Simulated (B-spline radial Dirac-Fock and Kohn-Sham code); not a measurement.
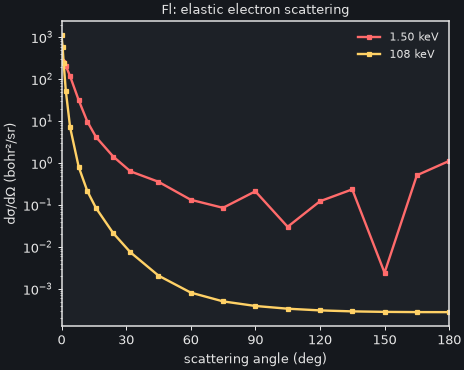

Fig. 1. Differential cross section for elastic electron scattering against angle at 1.50 keV and 108 keV, computed at the marked angles. The figure is for atomic Fl. Computed with a B-spline radial atomic code: Dirac partial waves in the static Dirac–Fock field with Furness–McCarthy exchange, no polarisation or absorption.

At 1.50 keV the cross section is 265 bohr²/sr at 0°, 0.21 at 90° and 1.1 at 180°, with minima near 75°, 105° and 150°; the integral is 10.6 bohr². At 108 keV the cross section is 1120 bohr²/sr at 0°, 3.9 × 10⁻⁴ at 90° and 2.8 × 10⁻⁴ at 180°, without a marked minimum on this grid; the integral is 1.17 bohr².
